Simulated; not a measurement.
## Simulated STM of Au(100)-(2x1)-As, hollow site

Aim: Tersoff-Hamann images and vacuum spectra of Au(100)-(2x1)-As, hollow site.

Main program and level: unnamed code; plane-wave DFT, LDA, built-in PAW, in the first sound run; inputs show where later runs differ.

## (1) The starting structure

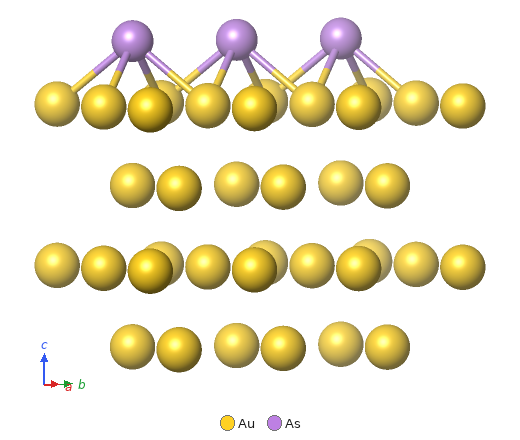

The starting structure, seen from the side, with the c axis up (gold yellow, arsenic purple). 1×3×1 cells are drawn. Bonds to atoms that aren't drawn are left out. Some periodic images of atoms are drawn too.

The cell holds 9 atoms: 8 Au and 1 As. Cell: a = 5.770 Å, b = 2.885 Å, c = 24.733 Å, α = 90.0°, β = 90.0°, γ = 90.0°. Vacuum lies along c.

## (2) Relaxation

The structure is relaxed first, because levels and dipoles at a surface follow the positions of the outer atoms.

input.yaml

```yaml
crystal:
  lattice:
    - [5.7699913345, 0.0, 0.0]
    - [0.0, 2.8849956672, 0.0]
    - [0.0, 0.0, 24.7327616067]
  atoms:
    - { symbol: Au, position: [0.25, 0.5, 0.3436737124] }
    - { symbol: Au, position: [0.75, 0.5, 0.3436737124] }
    - { symbol: Au, position: [0.0, 0.0, 0.4261554034] }
    - { symbol: Au, position: [0.5, 0.0, 0.4261554034] }
    - { symbol: Au, position: [0.25, 0.5, 0.5086370944] }
    - { symbol: Au, position: [0.75, 0.5, 0.5086370944] }
    - { symbol: Au, position: [0.0, 0.0, 0.5911187854] }
    - { symbol: Au, position: [0.5, 0.0, 0.5911187854] }
    - { symbol: As, position: [0.25, 0.5, 0.6563262876] }
kpoints:
  mp_grid: { grid: [5, 10, 1] }
hamiltonian:
  xc: lda
scf:
  occupations: { method: fermi_dirac, width: 0.1 }
  convergence: { dr2_threshold: 1.0e-08 }
efield:
  axis: 3
  dipole_correction: true
  ramp_position: 0.97
  ramp_width: 0.06
relax:
  f_tol: 0.015
  max_steps: 90
  constraints: [{ sites: [0, 1, 2, 3] }]
output:
  write_potential: true
  write_density: true
  volumetric_format: npy
```

Run with:

```
dft run input.yaml --threads 4 --pin off --max-ram 6144MiB --backend cpu --events-out ev --progress --plain --runs-dir out
```

Numbers of over 12 decimals in the logs are rounded to 6 here.

Output:

```text
Engine: dft, aarch64-unknown-linux-gnu
Pseudopotentials: kind: paw
Pseudopotential: Au, paw, valence charge 19, recommended cutoff 420 eV (normal), Au.paw
Pseudopotential: As, paw, valence charge 15, recommended cutoff 420 eV (normal), As.paw
Functional definition: SPW92
  exchange = slater_x
  correlation = pw_c
Crystal: 9 atoms, lattice volume = 411.711 Å³
Basis set: ecut = 420 eV, 8085 PW (Γ)
Bands: 101, of which v1, the nominal top of the filled ones, is band 84 counted from 1 (83 counted from 0)
Symmetry: 4 space group operations
Space group: Pmm2 (ITA 25), of the structure as read, at distance tolerance 7.4e-5 Å
k-points: 18 of 50
Non-local potential: Au, projectors of the file, l = 0: 3, l = 1: 2, l = 2: 2, l = 3: 1
Non-local potential: As, projectors of the file, l = 0: 2, l = 1: 2, l = 2: 3, l = 3: 1
PAW form: soft (Blöchl's): semilocal exchange-correlation on the pseudo side does not see the compensation charge
PAW frozen core: Au, regenerated for the run's functional, and the local potential with it (the file was generated under x = pbe(κ = 0.804, μ = 0.219515), c = pbe(β = 0.066725))
PAW frozen core: As, regenerated for the run's functional, and the local potential with it (the file was generated under x = pbe(κ = 0.804, μ = 0.219515), c = pbe(β = 0.066725))
PAW one-centre angular grid: Au, 590 points (default); XC on 64 Gauss nodes
PAW one-centre angular grid: As, 590 points (default); XC on 64 Gauss nodes
Initial density: superposition of atomic densities (neutral atoms: chi_scale 0, normalization atom), corrected by the library's trained network
Initial wavefunctions: pseudopotential atomic-orbital guess
Functional: x = slater, c = lda
SCF iter   1: F=—  HF=-107690.940834 eV  |F-HF|=—  |Δ(HF+E_count)|=         —  Δρ=5.74e-3  dr2=1.03e0  ethr=1.77e-3  p=0.013 e·Å  D=5.82e-3 V/Å  ΔV_dip=-0.14 eV  dr2_dipole=4.75e-1  V_vac-E_F(+/−)=4.87/5.02 eV  ⟨swp⟩=8.3  Hψ=8080  notcnv=0  defer=71
efield: sawtooth ramp at fractional position 0.9700 (set: `efield.ramp_position`, or a place that a band, a saddle search or an elastic batch's reference lends), width 0.0600; the density the first Hamiltonian is built on has a dipole p = 0.013 e·Å; the dipole correction subtracts the counter field D = 5.82e-3 V/Å, which shifts the + side's vacuum level by -0.14 eV against the − side's; the planar-averaged density in the ramp window peaks in size at 9.4e-6 e/Å³
preconditioner: auto → LDOS  [metal: Δε(μ)=0.081 eV  Ē_g=9.028 eV  σ=0.100 eV  W_gap=0.20  n_scr=80 (ndim 8)  ℏωp=17.6 eV  f_vac=0.581  D(μ)=3.68/eV (n_scr^D=20)  β→1.0]
SCF iter   2: F=—  HF=-107690.900615 eV  |F-HF|=—  |Δ(HF+E_count)|=   4.02e-2  Δρ=3.89e-3  dr2=7.71e-2  ethr=6.19e-4  p=0.069 e·Å  D=3.03e-2 V/Å  ΔV_dip=-0.75 eV  dr2_dipole=8.27e-5  V_vac-E_F(+/−)=4.85/5.60 eV  ⟨swp⟩=2.3  Hψ=2862  notcnv=0  defer=130
SCF iter   3: F=—  HF=-107690.888409 eV  |F-HF|=—  |Δ(HF+E_count)|=   1.22e-2  Δρ=2.20e-3  dr2=3.05e-2  ethr=4.61e-5  p=0.058 e·Å  D=2.57e-2 V/Å  ΔV_dip=-0.63 eV  dr2_dipole=4.73e-3  V_vac-E_F(+/−)=4.83/5.47 eV  ⟨swp⟩=2.8  Hψ=3499  notcnv=0  defer=130
SCF iter   4: F=—  HF=-107690.881863 eV  |F-HF|=—  |Δ(HF+E_count)|=   6.55e-3  Δρ=8.30e-4  dr2=4.72e-3  ethr=1.82e-5  p=0.064 e·Å  D=2.80e-2 V/Å  ΔV_dip=-0.69 eV  dr2_dipole=1.06e-3  V_vac-E_F(+/−)=4.83/5.53 eV  ⟨swp⟩=2.0  Hψ=2257  notcnv=0  defer=130
SCF iter   5: F=—  HF=-107690.880960 eV  |F-HF|=—  |Δ(HF+E_count)|=   9.03e-4  Δρ=1.13e-4  dr2=2.03e-4  ethr=2.83e-6  p=0.066 e·Å  D=2.89e-2 V/Å  ΔV_dip=-0.72 eV  dr2_dipole=7.17e-5  V_vac-E_F(+/−)=4.83/5.55 eV  ⟨swp⟩=2.0  Hψ=2573  notcnv=0  defer=130
SCF iter   6: F=—  HF=-107690.880932 eV  |F-HF|=—  |Δ(HF+E_count)|=   2.78e-5  Δρ=2.14e-5  dr2=3.20e-6  ethr=1.22e-7  p=0.067 e·Å  D=2.93e-2 V/Å  ΔV_dip=-0.72 eV  dr2_dipole=1.10e-6  V_vac-E_F(+/−)=4.83/5.56 eV  ⟨swp⟩=2.2  Hψ=2949  notcnv=0  defer=130
SCF iter   7: F=—  HF=-107690.880634 eV  |F-HF|=—  |Δ(HF+E_count)|=   2.99e-4  Δρ=8.45e-6  dr2=3.64e-7  ethr=1.92e-9  p=0.067 e·Å  D=2.93e-2 V/Å  ΔV_dip=-0.72 eV  dr2_dipole=3.56e-8  V_vac-E_F(+/−)=4.83/5.56 eV  ⟨swp⟩=2.2  Hψ=3356  notcnv=0  defer=114
SCF iter   8: F=—  HF=-107690.880634 eV  |F-HF|=—  |Δ(HF+E_count)|=   2.70e-7  Δρ=2.22e-6  dr2=2.77e-8  ethr=2.18e-10  p=0.067 e·Å  D=2.93e-2 V/Å  ΔV_dip=-0.73 eV  dr2_dipole=1.44e-11  V_vac-E_F(+/−)=4.83/5.56 eV  ⟨swp⟩=2.1  Hψ=2726  notcnv=0  defer=114
SCF iter   9: F=-107690.880634 eV  HF=-107690.880634 eV  |F-HF|=3.91e-9  |Δ(HF+E_count)|=   2.15e-8  Δρ=7.45e-7  dr2=2.77e-9  ethr=5.99e-12  p=0.067 e·Å  D=2.93e-2 V/Å  ΔV_dip=-0.73 eV  dr2_dipole=2.48e-11  V_vac-E_F(+/−)=4.83/5.56 eV  ⟨swp⟩=10.4  Hψ=12792  notcnv=0
SCF 1 converged in 9 iterations: F = -107690.880634 eV  dr2 = 2.77e-9
  greatest PAW one-centre occupation: 1.003 electrons in one spin orbital (limit 2), on the Au atom at site 5 (counted from 0), in its partial waves of l = 0
relax step   1: F+E_penalty+E_count = -107690.88063382 eV  Δ(F+E_penalty+E_count) = +0.000e0 eV  max|allowed force component| = 7.604e-1 eV/Å  Δτ_max = 0.0000 Å  (9 SCF iters, accepted)
Initial density: handed on by an earlier stage of this run
Initial wavefunctions: those handed on with the density
iter 1 solved again at ethr=9.27e-5 eV; its pass at ethr=3.10e-3 eV (dr2=1.55e-1 eV) is discarded
SCF iter   1: F=—  HF=-107690.894164 eV  |F-HF|=—  |Δ(HF+E_count)|=         —  Δρ=7.97e-3  dr2=1.54e-1  ethr=9.27e-5  p=0.067 e·Å  D=2.93e-2 V/Å  ΔV_dip=-0.73 eV  dr2_dipole=6.37e-4  V_vac-E_F(+/−)=4.79/5.52 eV  ⟨swp⟩=2.0  Hψ=7751  notcnv=0  defer=130
efield: sawtooth ramp at fractional position 0.9700 (set: `efield.ramp_position`, or a place that a band, a saddle search or an elastic batch's reference lends), width 0.0600; the density the first Hamiltonian is built on has a dipole p = 0.067 e·Å; the dipole correction subtracts the counter field D = 2.93e-2 V/Å, which shifts the + side's vacuum level by -0.73 eV against the − side's; the planar-averaged density in the ramp window peaks in size at 1.1e-5 e/Å³
preconditioner: auto → LDOS  [metal: Δε(μ)=0.085 eV  Ē_g=9.208 eV  σ=0.100 eV  W_gap=0.21  n_scr=80 (ndim 8)  ℏωp=17.6 eV  f_vac=0.586  D(μ)=3.35/eV (n_scr^D=18)  β→1.0]
SCF iter   2: F=—  HF=-107690.887681 eV  |F-HF|=—  |Δ(HF+E_count)|=   6.48e-3  Δρ=3.53e-3  dr2=1.69e-1  ethr=9.24e-5  p=0.067 e·Å  D=2.96e-2 V/Å  ΔV_dip=-0.73 eV  dr2_dipole=1.47e-2  V_vac-E_F(+/−)=4.83/5.56 eV  ⟨swp⟩=2.1  Hψ=3227  notcnv=0  defer=130
[...]
SCF iter   5: F=—  HF=-107690.953052 eV  |F-HF|=—  |Δ(HF+E_count)|=   1.12e-4  Δρ=1.12e-4  dr2=1.60e-4  ethr=4.51e-7  p=0.066 e·Å  D=2.91e-2 V/Å  ΔV_dip=-0.72 eV  dr2_dipole=2.24e-5  V_vac-E_F(+/−)=4.85/5.57 eV  ⟨swp⟩=2.2  Hψ=2502  notcnv=0  defer=130
SCF iter   6: F=—  HF=-107690.953039 eV  |F-HF|=—  |Δ(HF+E_count)|=   1.29e-5  Δρ=2.48e-5  dr2=1.14e-5  ethr=9.58e-8  p=0.066 e·Å  D=2.91e-2 V/Å  ΔV_dip=-0.72 eV  dr2_dipole=2.14e-6  V_vac-E_F(+/−)=4.85/5.57 eV  ⟨swp⟩=2.0  Hψ=2516  notcnv=0  defer=130
SCF iter   7: F=—  HF=-107690.952738 eV  |F-HF|=—  |Δ(HF+E_count)|=   3.01e-4  Δρ=8.69e-6  dr2=5.84e-7  ethr=6.81e-9  p=0.066 e·Å  D=2.91e-2 V/Å  ΔV_dip=-0.72 eV  dr2_dipole=5.01e-8  V_vac-E_F(+/−)=4.85/5.57 eV  ⟨swp⟩=2.0  Hψ=2599  notcnv=0  defer=126
SCF iter   8: F=—  HF=-107690.952739 eV  |F-HF|=—  |Δ(HF+E_count)|=   2.36e-7  Δρ=2.46e-6  dr2=4.03e-8  ethr=3.50e-10  p=0.066 e·Å  D=2.91e-2 V/Å  ΔV_dip=-0.72 eV  dr2_dipole=1.38e-11  V_vac-E_F(+/−)=4.85/5.57 eV  ⟨swp⟩=2.2  Hψ=3063  notcnv=0  defer=126
SCF iter   9: F=-107690.952739 eV  HF=-107690.952739 eV  |F-HF|=2.08e-9  |Δ(HF+E_count)|=   2.56e-8  Δρ=7.17e-7  dr2=2.90e-9  ethr=5.99e-12  p=0.066 e·Å  D=2.91e-2 V/Å  ΔV_dip=-0.72 eV  dr2_dipole=1.44e-11  V_vac-E_F(+/−)=4.85/5.57 eV  ⟨swp⟩=10.8  Hψ=12806  notcnv=0
SCF 3 converged in 9 iterations: F = -107690.952739 eV  dr2 = 2.90e-9
relax step   3: F+E_penalty+E_count = -107690.95273865 eV  Δ(F+E_penalty+E_count) = -7.210e-2 eV  max|allowed force component| = 1.170e-1 eV/Å  Δτ_max = 0.0941 Å  (9 SCF iters, accepted)
[...]
relax step   4: F+E_penalty+E_count = -107690.95380547 eV  Δ(F+E_penalty+E_count) = -1.067e-3 eV  max|allowed force component| = 2.487e-2 eV/Å  Δτ_max = 0.0074 Å  (7 SCF iters, accepted)
SCF iter   1: F=—  HF=-107690.954165 eV  |F-HF|=—  |Δ(HF+E_count)|=         —  Δρ=9.49e-5  dr2=8.88e-5  ethr=2.07e-7  p=0.066 e·Å  D=2.91e-2 V/Å  ΔV_dip=-0.72 eV  dr2_dipole=1.60e-5  V_vac-E_F(+/−)=4.84/5.56 eV  ⟨swp⟩=3.2  Hψ=4042  notcnv=0  defer=129
efield: sawtooth ramp at fractional position 0.9700 (set: `efield.ramp_position`, or a place that a band, a saddle search or an elastic batch's reference lends), width 0.0600; the density the first Hamiltonian is built on has a dipole p = 0.066 e·Å; the dipole correction subtracts the counter field D = 2.91e-2 V/Å, which shifts the + side's vacuum level by -0.72 eV against the − side's; the planar-averaged density in the ramp window peaks in size at 5.0e-6 e/Å³
preconditioner: auto → LDOS  [metal: Δε(μ)=0.052 eV  Ē_g=9.173 eV  σ=0.100 eV  W_gap=0.13  n_scr=80 (ndim 8)  ℏωp=17.6 eV  f_vac=0.584  D(μ)=3.38/eV (n_scr^D=18)  β→1.0]
SCF iter   2: F=—  HF=-107690.954183 eV  |F-HF|=—  |Δ(HF+E_count)|=   1.79e-5  Δρ=4.38e-5  dr2=1.74e-5  ethr=5.32e-8  p=0.066 e·Å  D=2.91e-2 V/Å  ΔV_dip=-0.72 eV  dr2_dipole=5.92e-8  V_vac-E_F(+/−)=4.85/5.57 eV  ⟨swp⟩=2.1  Hψ=3211  notcnv=0  defer=129
SCF iter   3: F=—  HF=-107690.954176 eV  |F-HF|=—  |Δ(HF+E_count)|=   7.35e-6  Δρ=1.86e-5  dr2=3.62e-6  ethr=1.04e-8  p=0.066 e·Å  D=2.91e-2 V/Å  ΔV_dip=-0.72 eV  dr2_dipole=1.49e-7  V_vac-E_F(+/−)=4.85/5.57 eV  ⟨swp⟩=2.5  Hψ=2999  notcnv=0  defer=129
SCF iter   4: F=—  HF=-107690.953872 eV  |F-HF|=—  |Δ(HF+E_count)|=   3.03e-4  Δρ=3.20e-6  dr2=1.38e-7  ethr=2.17e-9  p=0.066 e·Å  D=2.91e-2 V/Å  ΔV_dip=-0.72 eV  dr2_dipole=2.96e-8  V_vac-E_F(+/−)=4.85/5.57 eV  ⟨swp⟩=3.0  Hψ=3045  notcnv=0  defer=129
SCF iter   5: F=-107690.953872 eV  HF=-107690.953872 eV  |F-HF|=5.53e-10  |Δ(HF+E_count)|=   1.30e-8  Δρ=8.33e-7  dr2=8.10e-9  ethr=5.99e-12  p=0.066 e·Å  D=2.91e-2 V/Å  ΔV_dip=-0.72 eV  dr2_dipole=2.40e-9  V_vac-E_F(+/−)=4.85/5.57 eV  ⟨swp⟩=9.0  Hψ=13748  notcnv=0
SCF 5 converged in 5 iterations: F = -107690.953872 eV  dr2 = 8.10e-9
relax step   5: F+E_penalty+E_count = -107690.95387222 eV  Δ(F+E_penalty+E_count) = -6.675e-5 eV  max|allowed force component| = 2.972e-3 eV/Å  Δτ_max = 0.0033 Å  (5 SCF iters, accepted)
NSCF: frozen V_eff on 18 k-points
the band table was solved once a step of the walk had ended and its energy, with any forces and stress, was formed, with the checks that follow a solve (9947 applications of the Hamiltonian). They found nothing against the state; the energy, forces and stress were not computed again (output.eigenvalues in the input reference)
WARN: The output density's exchange-correlation potential varies sharply where the density is thin. Do not read a vacuum level from v_tot or v_xc, or from such a field of the output density. On a cell that repeats whose density bears no net charge and no dipole along the vacuum's axis use v_es (v_loc + v_h of the components); under efield.dipole_correction with no amplitude use v_es + v_field, which holds any externa [...]
SCF converged after 5 iterations
Free energy (F): -107690.953872 eV
Harris-Foulkes:  -107690.953872 eV  (|F-HF|=5.53e-10)
Internal energy: -107690.845141 eV  (E = F + TS)
E sigma→0 (E₀):  -107690.899507 eV
Entropy (-TS):   -0.108731 eV (-12.081 meV/atom)
Fermi energy:    4.009504 eV
Dipole field:    D = 0.029163 V/Å  (p = 0.066352 e·Å, saw-weighted, corrected)
Work function:   Φ+ = 4.8448 eV   Φ− = 5.5660 eV
Levels:          The Fermi level and band energies are counted from a zero that moves with the ramp; work functions are not
--- Per-component energies (eV) ---
  E_band       = -4501.331996
  E_kinetic    = 4942.124668
  E_local      = -274096.578862  (includes V_loc(G=0)·N_el)
  E_nonlocal   = -14.721003
  E_hartree    = 134825.968638
  E_xc         = -1889.828727
  E_vxc        = -2275.935293  (∫ρ·V_xc dr)
  E_paw        = -77141.112784  (= ΣΔE_a)
  E_vpaw       = -2710.197005  (= ΣTr[D̂ρ^β])
  E_aug_tail   = 0.010738  (compensation charges beyond the density's cutoff)
  E_efield     = 0.000968  (sawtooth field / dipole correction)
  E_vefield    = 2.028706  (∫n·V_field dr)
  E_ewald      = 105677.034252
  E_core_change = 6.256971  (= ΣΔE_core)
  E_smearing   = -0.108731  (= −TS)
  E_closure    = 0.000000  (closes the sum)
  Σ components = -107690.953872   (vs F -107690.953872, Δ=0.00e0)
--- Forces (eV/Å), atoms counted from 1 ---
  atom   1  Au     0.00000000    -0.00000000     0.30940273
  atom   2  Au    -0.00000000    -0.00000000     0.35027140
  atom   3  Au    -0.16689585     0.00000000    -0.32914537
  atom   4  Au     0.16689585    -0.00000000    -0.32914537
  atom   5  Au    -0.00000000     0.00000000    -0.00143618
  atom   6  Au    -0.00000000    -0.00000000    -0.00297204
  atom   7  Au    -0.00022312    -0.00000000     0.00057578
  atom   8  Au     0.00022312     0.00000000     0.00057578
  atom   9  As     0.00000000    -0.00000000     0.00171326
  max |Σ_I F_I| component: 1.60e-4 eV/Å
--- Band table (eV; the first three rows and the last of 18) ---
  k-point 0: bands = [... 80 lower, 2.2236, 2.4947, 2.7125, 3.4344, 3.5383, 3.8432, 4.1647, 5.1658, ... 13 higher]
  k-point 1: bands = [... 80 lower, 2.2545, 2.8489, 2.8914, 3.8282, 3.9174, 4.1336, 4.5964, 5.7348, ... 13 higher]
  k-point 2: bands = [... 80 lower, 2.3291, 3.1536, 3.4946, 4.4609, 4.4856, 4.8409, 5.2013, 5.7361, ... 13 higher]
  k-point 17: bands = [... 80 lower, 4.2679, 4.2911, 4.8300, 4.8557, 5.5012, 5.5281, 6.0125, 6.6503, ... 13 higher]
--- Relaxed structure (5 steps of the walk, 4 accepted, 0 SCFs on fresh bases) ---
  F+E_penalty+E_count = -107690.95387222 eV   max|allowed force component| = 2.972e-3 eV/Å
  atoms:
    - { symbol: Au, position: [0.25, 0.500000, 0.343674] }
    - { symbol: Au, position: [0.75, 0.500000, 0.343674] }
    - { symbol: Au, position: [0.0, 0.0, 0.426155] }
    - { symbol: Au, position: [0.5, 0.0, 0.426155] }
    - { symbol: Au, position: [0.25, 0.500000, 0.505466] }
    - { symbol: Au, position: [0.75, 0.500000, 0.508135] }
    - { symbol: Au, position: [-0.010824, 1.201715215766344e-18, 0.589369] }
    - { symbol: Au, position: [0.510824, -1.201715215766347e-18, 0.589369] }
    - { symbol: As, position: [0.25, 0.500000, 0.652137] }
```

Run time: 2.6 min. Hardware: 4 threads of Arm Neoverse N1, shared host; peak memory 1.4 GiB.

Relaxation path:

```csv
step,energy less that of the first step (eV),largest force component (eV/Å)
1,0.0000,0.7604
2,0.0300,1.1515
3,-0.0721,0.1170
4,-0.0732,0.0249
5,-0.0732,0.0030
```

Relaxation step 2 was tried and not accepted.

Forces are held to the 4 operations that the run works with; a distortion that breaks them can't arise in this run.

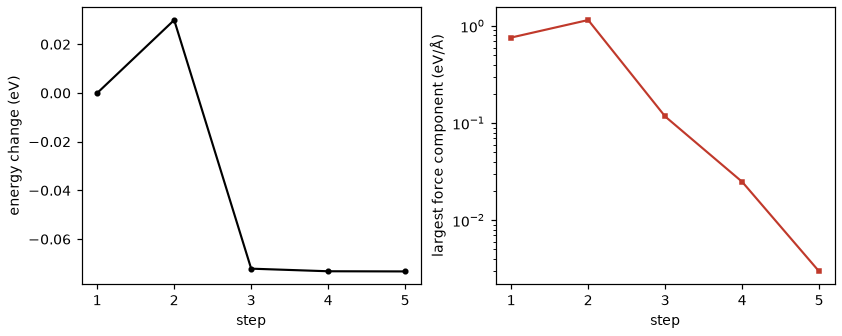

Energy and largest force along the relaxation.

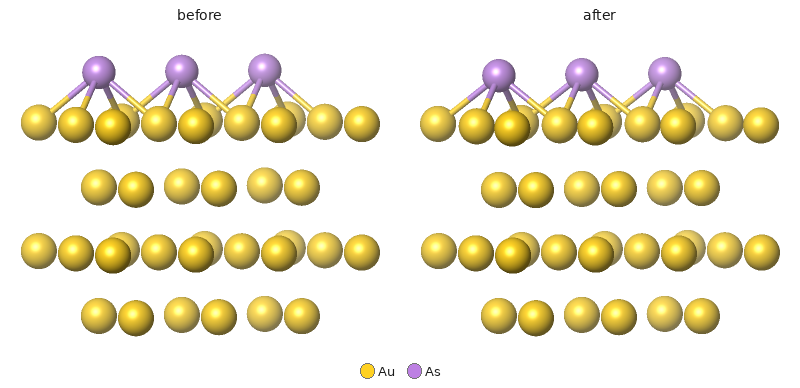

Before and after, at one scale. Bonds to atoms that aren't drawn are left out.

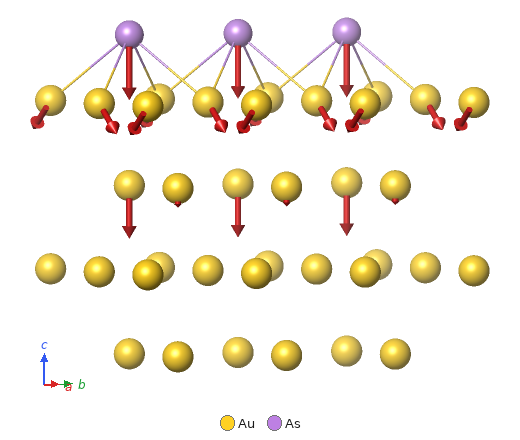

Displacements in the relaxation, exaggerated; the longest in the cell stands for 0.10 Å. Bonds to atoms that aren't drawn are left out. 1×3×1 cells are drawn. Some periodic images of atoms are drawn too.

The atoms that moved most (Å):

```csv
atom,dx,dy,dz,length
As9,0.000,0.000,-0.104,0.104
Au5,0.000,0.000,-0.078,0.078
Au8,0.062,0.000,-0.043,0.076
Au7,-0.062,0.000,-0.043,0.076
Au6,0.000,0.000,-0.012,0.012
```

Final coordinates:

```cif
data_structure
_symmetry_space_group_name_H-M 'P 1'
_symmetry_Int_Tables_number 1
_cell_length_a 5.7700
_cell_length_b 2.8850
_cell_length_c 24.7328
_cell_angle_alpha 90.000
_cell_angle_beta 90.000
_cell_angle_gamma 90.000
_cell_volume 411.71
loop_
_atom_site_label
_atom_site_type_symbol
_atom_site_fract_x
_atom_site_fract_y
_atom_site_fract_z
_atom_site_occupancy
Au1 Au 0.25000 0.50000 0.34367 1
Au2 Au 0.75000 0.50000 0.34367 1
Au3 Au 0.00000 0.00000 0.42616 1
Au4 Au 0.50000 0.00000 0.42616 1
Au5 Au 0.25000 0.50000 0.50547 1
Au6 Au 0.75000 0.50000 0.50813 1
Au7 Au 0.98918 0.00000 0.58937 1
Au8 Au 0.51082 0.00000 0.58937 1
As9 As 0.25000 0.50000 0.65214 1
```

This step gave:

| Property | Result |
| --- | --- |
| energy at zero smearing | -107690.8995 eV |
| work function, upper face | 4.845 eV |
| work function, lower face | 5.566 eV |
| dipole along the normal | 0.06635 e·Å |
| step between the vacuum levels | -0.7213 eV |

The relaxation took 5 steps and lowered the energy by 0.073 eV; the largest force on the free atoms ends at 0.0030 eV/Å.

The work function of the upper face is 4.84 eV.

(Part 1 of 3 ends here.)

[Logs are printed without paths, hosts, clocks, repeated set-up lines and the standing remarks that a program may print on its own settings, such as how far it seeks lower states.]

[Hosts, paths, dates, database ids (printed as entryN), source tags and the programs' standing remarks are cut or masked in the printed files.]
